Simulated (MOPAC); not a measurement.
**Run report: C3H8Si, geometry relaxation (part 1 of 4)**

- system: C3H8Si
- method: AM1, closed shell, COSMO solvent dmso (MOPAC 23.2.5)

The atoms were displaced at random from an optimised geometry.

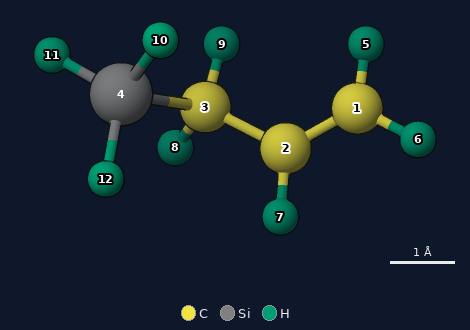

The structure as given in the input (ball-and-stick view, seen at a tilt; atoms are numbered from 1 in the order of the input).

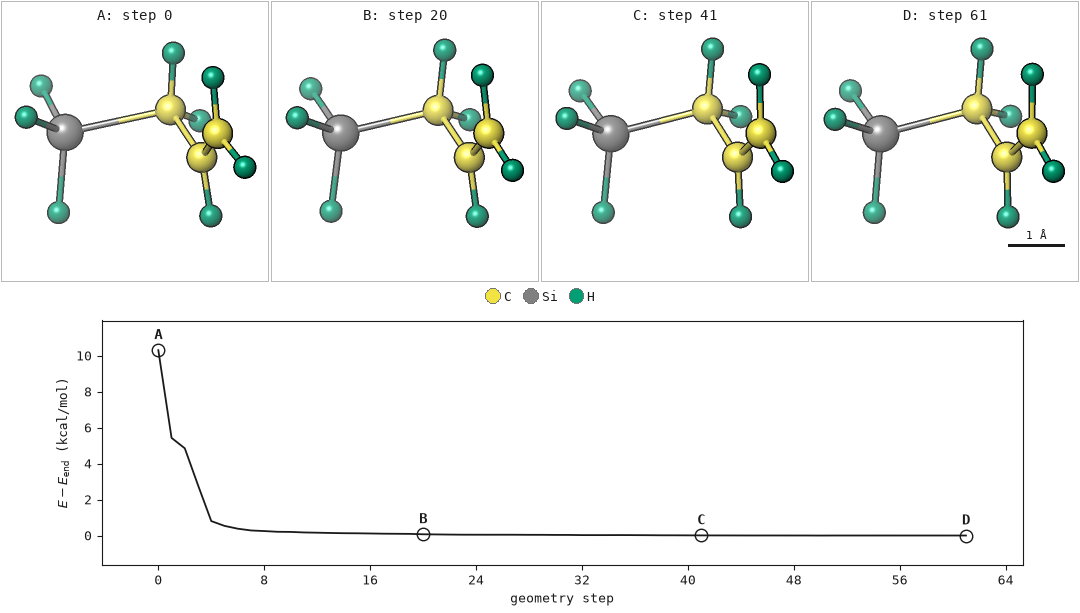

Frames of the relaxation (ball-and-stick view, seen at a tilt) above the curves, on which the letters mark them (steps are counted from 0).

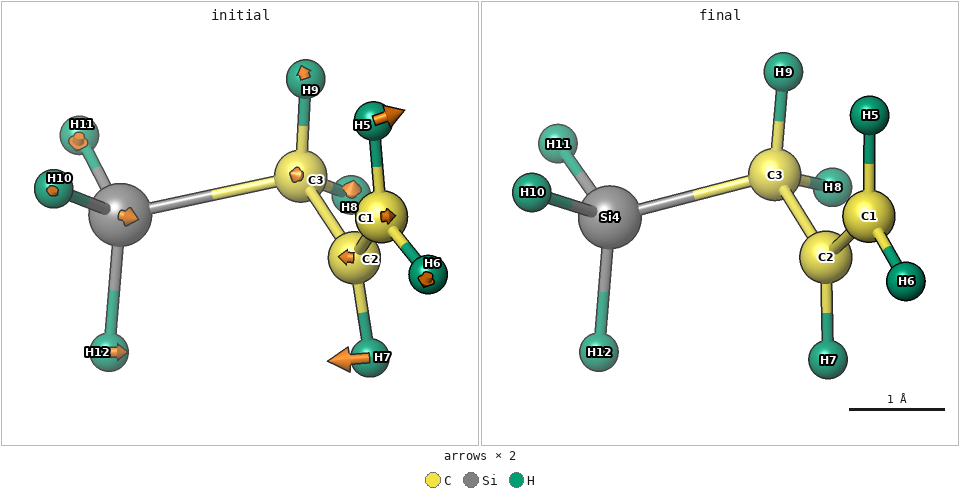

Before (left) and after (right) the relaxation, at one scale (ball-and-stick view, seen at a tilt). The orange arrows give the displacements, magnified 2 times. The energy falls by 10.3 kcal/mol in 61 geometry steps. Largest force component: 2.5 eV/Å at the start, 0.0012 eV/Å at the end. H7 moves most after the best rigid fit: 0.23 Å. Largest moves by element: H 0.23 Å, Si 0.12 Å, C 0.09 Å. Distances before and after: C3–Si4 1.966 → 1.817 Å, Si4–H11 1.360 → 1.462 Å, C1–H5 1.048 → 1.098 Å, C3–H9 1.074 → 1.120 Å. Among the angles that change: H11–Si4–H12 116.1° → 108.2°, H8–C3–H9 113.9° → 106.3°, C3–Si4–H10 106.8° → 111.0°. (Atoms are counted from 1 in the order of the input.)

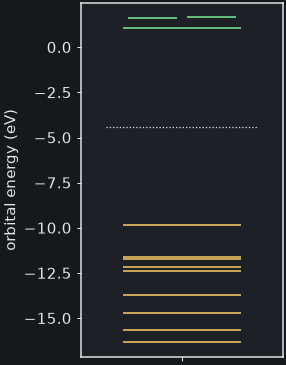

Orbital energies near the frontier; the dotted line parts filled from empty levels, and levels within 0.02 eV of each other stand side by side. Highest filled −9.86 eV, lowest empty 1.07 eV, 10.93 eV apart.

The input and output of the run follow.

**Input (job.mop)**
```
am1 cycles=300 gnorm=0.05 eps=46.8 precise ef aux(precision=9) threads=1
C3H8Si

C     -1.318566 1     1.327106 1     0.739611 1
C     -0.955048 1     0.498454 1    -0.198605 1
C     -0.231906 1    -0.803691 1     0.046883 1
Si     1.654131 1    -0.671465 1    -0.492239 1
H     -1.189639 1     1.120363 1     1.758603 1
H     -1.921457 1     2.247157 1     0.571648 1
H     -1.165555 1     0.722075 1    -1.253718 1
H     -0.685045 1    -1.622963 1    -0.559253 1
H     -0.243377 1    -0.987322 1     1.104626 1
H      2.252877 1     0.398197 1     0.316548 1
H      2.230212 1    -1.870747 1    -0.208484 1
H      1.696683 1    -0.248915 1    -1.907059 1
```

Run as:
```bash
mopac job.mop
```

**Log**
```
MOPAC v23.2.5
AM1 CALCULATION RESULTS

 *  AM1        - The AM1 Hamiltonian to be used
 *  EPS=46.8   - USE COSMO IMPLICIT SOLVATION MODEL
 *  PRECISE    - TIGHTER CRITERIA TO BE USED
 *  EF         - USE EF ROUTINE FOR MINIMUM SEARCH
 *  THREADS=1  - MULTI-THREADING NOT USED
 *  CYCLES=    - DO A MAXIMUM OF 300 STEPS
 *  GNORM      - EXIT WHEN GRADIENT NORM DROPS BELOW 0.050
 *  AUX        - OUTPUT AUXILIARY INFORMATION
am1 cycles=300 gnorm=0.05 eps=46.8 precise ef aux(precision=9) threads=1
 C3H8Si

   ATOM   CHEMICAL          X               Y               Z
  NUMBER   SYMBOL      (ANGSTROMS)     (ANGSTROMS)     (ANGSTROMS)

     1       C         -1.31856600  *   1.32710600  *   0.73961100  *
     2       C         -0.95504800  *   0.49845400  *  -0.19860500  *
     3       C         -0.23190600  *  -0.80369100  *   0.04688300  *
     4      Si          1.65413100  *  -0.67146500  *  -0.49223900  *
     5       H         -1.18963900  *   1.12036300  *   1.75860300  *
     6       H         -1.92145700  *   2.24715700  *   0.57164800  *
     7       H         -1.16555500  *   0.72207500  *  -1.25371800  *
     8       H         -0.68504500  *  -1.62296300  *  -0.55925300  *
     9       H         -0.24337700  *  -0.98732200  *   1.10462600  *
    10       H          2.25287700  *   0.39819700  *   0.31654800  *
    11       H          2.23021200  *  -1.87074700  *  -0.20848400  *
    12       H          1.69668300  *  -0.24891500  *  -1.90705900  *

          CARTESIAN COORDINATES

    NO.       ATOM           X           Y           Z

     1         C         -1.3186      1.3271      0.7396
     2         C         -0.9550      0.4985     -0.1986
     3         C         -0.2319     -0.8037      0.0469
     4        Si          1.6541     -0.6715     -0.4922
     5         H         -1.1896      1.1204      1.7586
     6         H         -1.9215      2.2472      0.5716
     7         H         -1.1656      0.7221     -1.2537
     8         H         -0.6850     -1.6230     -0.5593
     9         H         -0.2434     -0.9873      1.1046
    10         H          2.2529      0.3982      0.3165
    11         H          2.2302     -1.8707     -0.2085
    12         H          1.6967     -0.2489     -1.9071

           Empirical Formula: C3 H8 Si  =    12 atoms

      MOLECULAR POINT GROUP   :   C1

      RHF CALCULATION, NO. OF DOUBLY OCCUPIED LEVELS = 12

          Geometry optimization using EF

          DIAGONAL MATRIX USED AS START HESSIAN

 CYCLE:     1 TIME:   0.008 TIME LEFT:  2.00D  GRAD.:   155.244 HEAT:  14.74426
 CYCLE:     2 TIME:   0.012 TIME LEFT:  2.00D  GRAD.:   125.788 HEAT:  9.865451
 CYCLE:     3 TIME:   0.008 TIME LEFT:  2.00D  GRAD.:   141.431 HEAT:  9.285880
 CYCLE:     4 TIME:   0.004 TIME LEFT:  2.00D  GRAD.:    89.023 HEAT:  7.231145
 CYCLE:     5 TIME:   0.012 TIME LEFT:  2.00D  GRAD.:    35.551 HEAT:  5.239099
 CYCLE:     6 TIME:   0.012 TIME LEFT:  2.00D  GRAD.:    22.857 HEAT:  4.971917
 CYCLE:     7 TIME:   0.008 TIME LEFT:  2.00D  GRAD.:    23.346 HEAT:  4.815809
 CYCLE:     8 TIME:   0.012 TIME LEFT:  2.00D  GRAD.:    10.685 HEAT:  4.718133
 CYCLE:     9 TIME:   0.008 TIME LEFT:  2.00D  GRAD.:    12.973 HEAT:  4.684067
 CYCLE:    10 TIME:   0.004 TIME LEFT:  2.00D  GRAD.:     8.067 HEAT:  4.644432
 CYCLE:    11 TIME:   0.008 TIME LEFT:  2.00D  GRAD.:    11.505 HEAT:  4.636925
 CYCLE:    12 TIME:   0.004 TIME LEFT:  2.00D  GRAD.:     3.911 HEAT:  4.606960
 CYCLE:    13 TIME:   0.008 TIME LEFT:  2.00D  GRAD.:     4.221 HEAT:  4.593449
 CYCLE:    14 TIME:   0.004 TIME LEFT:  2.00D  GRAD.:     2.949 HEAT:  4.577564
 CYCLE:    15 TIME:   0.008 TIME LEFT:  2.00D  GRAD.:     2.394 HEAT:  4.565362
 CYCLE:    16 TIME:   0.004 TIME LEFT:  2.00D  GRAD.:     3.292 HEAT:  4.560182
 CYCLE:    17 TIME:   0.008 TIME LEFT:  2.00D  GRAD.:     2.607 HEAT:  4.550098
 CYCLE:    18 TIME:   0.004 TIME LEFT:  2.00D  GRAD.:     2.363 HEAT:  4.538410
 CYCLE:    19 TIME:   0.008 TIME LEFT:  2.00D  GRAD.:     2.421 HEAT:  4.533148
 CYCLE:    20 TIME:   0.008 TIME LEFT:  2.00D  GRAD.:     1.630 HEAT:  4.527738
 CYCLE:    21 TIME:   0.004 TIME LEFT:  2.00D  GRAD.:     3.056 HEAT:  4.505217
 CYCLE:    22 TIME:   0.008 TIME LEFT:  2.00D  GRAD.:     2.130 HEAT:  4.497241
 CYCLE:    23 TIME:   0.004 TIME LEFT:  2.00D  GRAD.:     3.198 HEAT:  4.489097
 CYCLE:    24 TIME:   0.008 TIME LEFT:  2.00D  GRAD.:     1.714 HEAT:  4.482385
 CYCLE:    25 TIME:   0.004 TIME LEFT:  2.00D  GRAD.:     1.036 HEAT:  4.481383
 CYCLE:    26 TIME:   0.008 TIME LEFT:  2.00D  GRAD.:     1.027 HEAT:  4.480009
 CYCLE:    27 TIME:   0.008 TIME LEFT:  2.00D  GRAD.:     0.771 HEAT:  4.481047
 CYCLE:    28 TIME:   0.004 TIME LEFT:  2.00D  GRAD.:     0.624 HEAT:  4.479694
 CYCLE:    29 TIME:   0.008 TIME LEFT:  2.00D  GRAD.:     0.456 HEAT:  4.475348
 CYCLE:    30 TIME:   0.004 TIME LEFT:  2.00D  GRAD.:     0.515 HEAT:  4.474862
 CYCLE:    31 TIME:   0.008 TIME LEFT:  2.00D  GRAD.:     0.799 HEAT:  4.469646
 CYCLE:    32 TIME:   0.004 TIME LEFT:  2.00D  GRAD.:     0.672 HEAT:  4.468985
 CYCLE:    33 TIME:   0.008 TIME LEFT:  2.00D  GRAD.:     0.956 HEAT:  4.459500
 CYCLE:    34 TIME:   0.008 TIME LEFT:  2.00D  GRAD.:     0.653 HEAT:  4.458995
 CYCLE:    35 TIME:   0.004 TIME LEFT:  2.00D  GRAD.:     0.472 HEAT:  4.459051
 CYCLE:    36 TIME:   0.008 TIME LEFT:  2.00D  GRAD.:     0.626 HEAT:  4.461408
 CYCLE:    37 TIME:   0.004 TIME LEFT:  2.00D  GRAD.:     1.113 HEAT:  4.458202
 CYCLE:    38 TIME:   0.008 TIME LEFT:  2.00D  GRAD.:     1.370 HEAT:  4.454308
 CYCLE:    39 TIME:   0.008 TIME LEFT:  2.00D  GRAD.:     1.337 HEAT:  4.448953
 CYCLE:    40 TIME:   0.004 TIME LEFT:  2.00D  GRAD.:     1.081 HEAT:  4.448346
 CYCLE:    41 TIME:   0.008 TIME LEFT:  2.00D  GRAD.:     1.367 HEAT:  4.445626
 CYCLE:    42 TIME:   0.008 TIME LEFT:  2.00D  GRAD.:     1.212 HEAT:  4.443272
 CYCLE:    43 TIME:   0.004 TIME LEFT:  2.00D  GRAD.:     0.799 HEAT:  4.441979
 CYCLE:    44 TIME:   0.008 TIME LEFT:  2.00D  GRAD.:     0.771 HEAT:  4.441044
 CYCLE:    45 TIME:   0.008 TIME LEFT:  2.00D  GRAD.:     0.938 HEAT:  4.439398
 CYCLE:    46 TIME:   0.004 TIME LEFT:  2.00D  GRAD.:     0.726 HEAT:  4.438488
 CYCLE:    47 TIME:   0.008 TIME LEFT:  2.00D  GRAD.:     0.618 HEAT:  4.439020
 CYCLE:    48 TIME:   0.008 TIME LEFT:  2.00D  GRAD.:     0.583 HEAT:  4.438667
 CYCLE:    49 TIME:   0.004 TIME LEFT:  2.00D  GRAD.:     0.454 HEAT:  4.437437
 CYCLE:    50 TIME:   0.008 TIME LEFT:  2.00D  GRAD.:     0.311 HEAT:  4.437609
 CYCLE:    51 TIME:   0.012 TIME LEFT:  2.00D  GRAD.:     1.243 HEAT:  4.434255
 CYCLE:    52 TIME:   0.008 TIME LEFT:  2.00D  GRAD.:     0.189 HEAT:  4.437015
 CYCLE:    53 TIME:   0.008 TIME LEFT:  2.00D  GRAD.:     0.104 HEAT:  4.436907
 CYCLE:    54 TIME:   0.004 TIME LEFT:  2.00D  GRAD.:     0.090 HEAT:  4.436868
 CYCLE:    55 TIME:   0.008 TIME LEFT:  2.00D  GRAD.:     0.146 HEAT:  4.437400
 CYCLE:    56 TIME:   0.004 TIME LEFT:  2.00D  GRAD.:     0.110 HEAT:  4.437419
 CYCLE:    57 TIME:   0.008 TIME LEFT:  2.00D  GRAD.:     0.123 HEAT:  4.436863
 CYCLE:    58 TIME:   0.004 TIME LEFT:  2.00D  GRAD.:     0.056 HEAT:  4.436806
 CYCLE:    59 TIME:   0.008 TIME LEFT:  2.00D  GRAD.:     0.053 HEAT:  4.436777
 CYCLE:    60 TIME:   0.004 TIME LEFT:  2.00D  GRAD.:     0.055 HEAT:  4.436734
 CYCLE:    61 TIME:   0.008 TIME LEFT:  2.00D  GRAD.:     0.057 HEAT:  4.436718
 CYCLE:    62 TIME:   0.004 TIME LEFT:  2.00D  GRAD.:     0.085 HEAT:  4.436699

 HEAT OF FORMATION IS ESSENTIALLY STATIONARY

 -------------------------------------------------------------------------------
 am1 cycles=300 gnorm=0.05 eps=46.8 precise ef aux(precision=9) threads=1
 C3H8Si

     GEOMETRY OPTIMISED USING EIGENVECTOR FOLLOWING (EF).
     SCF FIELD WAS ACHIEVED

                              AM1 CALCULATION

          FINAL HEAT OF FORMATION =          4.43670 KCAL/MOL =      18.56315 KJ/MOL
          VAN DER WAALS AREA      =        128.15 SQUARE ANGSTROMS

          DIELECTRIC ENERGY       =         -0.06667 EV
          COSMO AREA              =        128.15 SQUARE ANGSTROMS
          COSMO VOLUME            =        119.07 CUBIC ANGSTROMS

          GRADIENT NORM           =          0.08461          =       0.02442 PER ATOM
          IONIZATION POTENTIAL    =          9.855583 EV
          HOMO LUMO ENERGIES (EV) =         -9.856  1.070
          NO. OF FILLED LEVELS    =         12
          MOLECULAR WEIGHT        =         72.1817         POINT GROUP:  C1

          MOLECULAR DIMENSIONS (Angstroms)

            Atom       Atom       Distance
            H    11    H     6     5.91404
            H    10    H     8     3.59892
            H    12    H     5     3.44091

          SCF CALCULATIONS        =         69

          WALL-CLOCK TIME         =      0.426 SECONDS
          COMPUTATION TIME        =      0.428 SECONDS

   ATOM   CHEMICAL          X               Y               Z
  NUMBER   SYMBOL      (ANGSTROMS)     (ANGSTROMS)     (ANGSTROMS)

     1       C         -1.37624819  *   1.29489624  *   0.73234572  *
     2       C         -0.85061513  *   0.50029123  *  -0.20001768  *
     3       C         -0.16484735  *  -0.77215990  *   0.07674352  *
     4      Si          1.55603850  *  -0.64472629  *  -0.49310478  *
     5       H         -1.33819437  *   1.06099869  *   1.80462299  *
     6       H         -1.87531330  *   2.23991553  *   0.48031873  *
     7       H         -0.92293858  *   0.76959730  *  -1.27015190  *
     8       H         -0.69589244  *  -1.60161273  *  -0.46055144  *
     9       H         -0.20912183  *  -1.02406503  *   1.16741354  *
    10       H          2.28614229  *   0.36921478  *   0.26612047  *
    11       H          2.24883614  *  -1.92157927  *  -0.32542830  *
    12       H          1.60610943  *  -0.27977114  *  -1.90798670  *

                             CARTESIAN COORDINATES

   1    C       -1.376248191     1.294896237     0.732345715
   2    C       -0.850615132     0.500291231    -0.200017683
   3    C       -0.164847347    -0.772159903     0.076743524
   4   Si        1.556038505    -0.644726285    -0.493104784
   5    H       -1.338194368     1.060998693     1.804622986
   6    H       -1.875313299     2.239915527     0.480318730
   7    H       -0.922938585     0.769597298    -1.270151900
   8    H       -0.695892439    -1.601612728    -0.460551439
   9    H       -0.209121831    -1.024065027     1.167413542
  10    H        2.286142289     0.369214780     0.266120472
  11    H        2.248836142    -1.921579267    -0.325428303
  12    H        1.606109434    -0.279771136    -1.907986698

           Empirical Formula: C3 H8 Si  =    12 atoms

      MOLECULAR POINT GROUP   :   C1

                  EIGENVALUES
 -35.25942 -27.75802 -20.59420 -16.34233 -15.67904 -14.72640 -13.71474 -12.38718
 -12.14472 -11.73889 -11.61674  -9.85558   1.06964   1.63541   1.65250   1.81664
   2.30045   3.89279   4.20196   4.42726   4.85940   5.04490   5.64441   5.80175

              NET ATOMIC CHARGES AND DIPOLE CONTRIBUTIONS

  ATOM NO.   TYPE          CHARGE      No. of ELECS.   s-Pop       p-Pop
    1          C          -0.242737        4.2427     1.24753     2.99521
    2          C          -0.158895        4.1589     1.22434     2.93456
    3          C          -0.454236        4.4542     1.24451     3.20972
    4         Si           0.880808        3.1192     0.82725     2.29194
    5          H           0.116618        0.8834     0.88338
    6          H           0.117485        0.8825     0.88252
    7          H           0.127144        0.8729     0.87286
    8          H           0.116355        0.8836     0.88364
    9          H           0.110269        0.8897     0.88973
   10          H          -0.205220        1.2052     1.20522
   11          H          -0.203371        1.2034     1.20337
   12          H          -0.204221        1.2042     1.20422
 DIPOLE           X         Y         Z       TOTAL
 POINT-CHG.     0.300    -0.256    -0.161     0.426
 HYBRID        -0.559    -0.024     0.180     0.588
 SUM           -0.259    -0.281     0.019     0.383

          ATOMIC ORBITAL ELECTRON POPULATIONS

     Atom    s        px        py        pz
    1  C   1.24753   1.00890   0.99718   0.98913
    2  C   1.22434   0.98359   0.95490   0.99607
    3  C   1.24451   1.14274   0.99080   1.07619
    4 Si   0.82725   0.72274   0.78769   0.78152
    5  H   0.88338
    6  H   0.88252
    7  H   0.87286
    8  H   0.88364
    9  H   0.88973
   10  H   1.20522
   11  H   1.20337
   12  H   1.20422

 *                    *
 * JOB ENDED NORMALLY *
 *                    *

 TOTAL JOB TIME:             0.43 SECONDS

 == MOPAC DONE ==
```

**Trajectory as extended XYZ (Å, eV, eV/Å), 62 frames, from step=0 to step=61**
```
12
Properties=species:S:1:pos:R:3:forces:R:3 step=0 energy=0.63937
C    -1.3186    1.3271    0.7396   -1.5534   1.6934   0.0556
C    -0.9550    0.4985   -0.1986    1.4792  -2.4562  -1.6856
C    -0.2319   -0.8037    0.0469    0.6391   1.9286  -1.8241
Si    1.6541   -0.6715   -0.4922   -2.3388   2.1363  -0.1457
H    -1.1896    1.1204    1.7586    0.4542  -0.2963   2.0594
H    -1.9215    2.2472    0.5716    0.4080  -0.2124  -0.2135
H    -1.1656    0.7221   -1.2537   -0.0179  -0.0457  -0.2634
H    -0.6850   -1.6230   -0.5593   -0.0670   0.0700   0.2440
H    -0.2434   -0.9873    1.1046   -0.0668  -0.6955   1.2998
H     2.2529    0.3982    0.3165    0.0233  -0.1114  -0.0771
H     2.2302   -1.8707   -0.2085    0.9585  -1.7917   0.2731
H     1.6967   -0.2489   -1.9071    0.0814  -0.2191   0.2773
12
Properties=species:S:1:pos:R:3:forces:R:3 step=1 energy=0.42781
C    -1.3272    1.3498    0.7518    0.6133  -2.6084  -1.8277
C    -0.9321    0.4546   -0.2200   -0.9769   2.8462   1.7771
C    -0.2208   -0.7813    0.0228    1.1740  -0.3780   0.4300
Si    1.6314   -0.6588   -0.4875   -1.6103   0.9626   0.0404
H    -1.1812    1.1151    1.8018    0.2366   0.0145   0.4536
H    -1.9136    2.2432    0.5708    0.0057   0.3413  -0.3566
H    -1.1645    0.7194   -1.2555   -0.0427  -0.0616  -0.4417
H    -0.6856   -1.6239   -0.5504    0.0445   0.0564   0.1831
H    -0.2426   -0.9998    1.1332    0.0121  -0.2396  -0.4532
H     2.2551    0.3925    0.3154    0.0412  -0.0308  -0.0162
H     2.2416   -1.9027   -0.2017    0.4207  -0.7349   0.0432
H     1.6979   -0.2568   -1.9005    0.0818  -0.1677   0.1679
```
